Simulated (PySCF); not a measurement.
**C$_{2}$HAl: a changed input and its effect**

System: C$_{2}$HAl.
Method of run 1: RHF-CCSD(T), frozen core/def2-TZVPP, density fitting (PySCF 2.14.0).

The geometry comes from this level: PBE0-D4/def2-TZVP. Text and figures count atoms from 1; the logs count them from 0 in places.

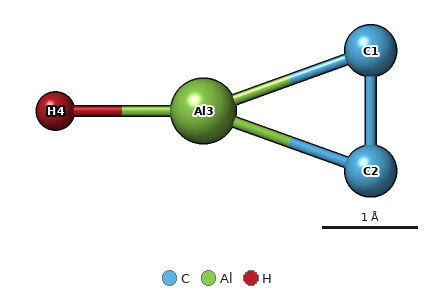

Fig. 1: The structure as given in the input (ball-and-stick view, seen on its broad side; atoms are numbered from 1 in the order of the input). Sticks mark near contacts. Bond lengths as drawn: Al–C 1.88 Å, Al–H 1.57 Å and C–C 1.27 Å.

Input, run 1:
```python
import json, numpy as np
from pyscf import gto, scf, dft, mp, cc
EV, BOHR = 27.211386245988, 0.529177210903
mol = gto.M(atom="""
C 1.029579 -0.445290 0.879455
C -0.150931 -0.463514 1.338682
Al -0.168223 0.175294 -0.427721
H -0.706121 0.732827 -1.788354
""", basis="def2-tzvpp", charge=0, spin=0, max_memory=4335, verbose=0)
def mean_field(mol, dm=None):
    mf = scf.RHF(mol).density_fit()
    mf.conv_tol = 1e-9
    mf.kernel(dm0=dm)
    if not mf.converged: mf = mf.newton().run(mf.mo_coeff, mf.mo_occ)
    assert mf.converged
    return mf
def d4(mol):
    return 0.0, np.zeros((4, 3))
def energy_and_gradient(mol, dm=None):
    mf = mean_field(mol, dm); e, g = d4(mol)
    return mf, (mf.e_tot + e) * EV, (mf.nuc_grad_method().kernel()[:4] + g) * EV / BOHR
out = {}
mf = mean_field(mol); frozen = 7
print(f"Hartree-Fock energy {mf.e_tot * EV:.6f} eV")
m2 = mp.MP2(mf, frozen=frozen or None).run()
out.update(reference=mf.e_tot * EV, same_spin=m2.e_corr_ss * EV, opposite_spin=m2.e_corr_os * EV, energy=m2.e_tot * EV, converged=True, frozen=frozen)
print(f"MP2 correlation {m2.e_corr * EV:.6f} eV")
c = cc.CCSD(mf, frozen=frozen or None); c.conv_tol = 1e-7; c.max_cycle = 80; eris = c.ao2mo(); c.kernel(eris=eris); t = c.ccsd_t(eris=eris)
t1 = c.t1 if isinstance(c.t1, tuple) else (c.t1, c.t1); t2 = c.t2 if isinstance(c.t2, tuple) else (c.t2,)
T1 = np.sqrt(sum((a**2).sum() for a in t1) / 2 / (mol.nelectron - 2 * frozen))
print(f"CCSD correlation {c.e_corr * EV:.6f} eV, (T) {t * EV:.6f} eV, T1 diagnostic {T1:.4f}")
out.update(ccsd=c.e_corr * EV, triples=t * EV, t1=T1, largest_double=max(abs(a).max() for a in t2 if a.size), energy=(c.e_tot + t) * EV, converged=bool(c.converged))
out['triplet_stable'] = bool(mf.stability(internal=False, external=True, return_status=True)[3])
out['s2'] = mf.spin_square()[0]; out['nelec'] = mol.nelec
print(f"Total energy {out['energy']:.6f} eV, <S^2> {out['s2']:.4f}")
json.dump(out, open("out.json", "w"), default=float)
```

Launched with:
```bash
OMP_NUM_THREADS=2 python run.py
```

Hardware: 2 threads of Arm Neoverse V1, 23 GiB of memory available, shared host.

Output (run 1):
```
Hartree-Fock energy -8656.779798 eV
MP2 correlation -9.726598 eV
CCSD correlation -10.106176 eV, (T) -0.623374 eV, T1 diagnostic 0.0207
Total energy -8667.509348 eV, <S^2> 0.0000
```

The input of run 2 differs as follows (lines with − go, lines with + come):
```diff
-C 1.029579 -0.445290 0.879455
-C -0.150931 -0.463514 1.338682
-Al -0.168223 0.175294 -0.427721
-H -0.706121 0.732827 -1.788354
+C 1.376052 -0.570424 1.154933
+C 0.337430 -0.262915 0.603075
+Al -1.342011 0.232973 -0.292609
+H 2.288021 -0.840371 1.639578
```

What does this change do to the results?

With the same method and basis, run 2 lies 37.0 kcal/mol lower.

Output (run 2):
```
Hartree-Fock energy -8658.533392 eV
MP2 correlation -9.489998 eV
CCSD correlation -10.035312 eV, (T) -0.546539 eV, T1 diagnostic 0.0145
Total energy -8669.115244 eV, <S^2> 0.0000
```

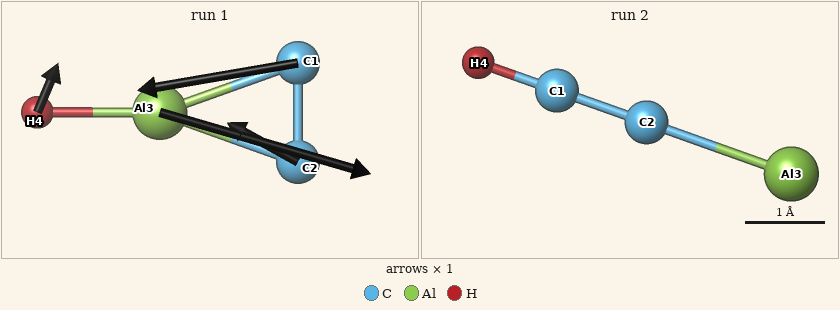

Fig. 2: The two input geometries at one scale (ball-and-stick view, seen on its broad side). The black arrows on the first give the shifts of the atoms after the best rigid fit, at true length. The largest move after the best rigid fit is that of Al3, 2.82 Å. Largest moves by element: Al 2.82 Å, C 2.09 Å, H 0.69 Å. Among the contacts that change: Al3–H4 1.566 → 4.250 Å, C1–H4 3.394 → 1.067 Å, C1–Al3 1.878 → 3.183 Å, C2–Al3 1.878 → 1.967 Å.

The two runs side by side:

| quantity | run 1 | run 2 |
| --- | --- | --- |
| outcome | converged | converged |
| total energy (hartree) | −318.525093 | −318.584109 |
| wall time (shared host) | 47 s | 40 s |
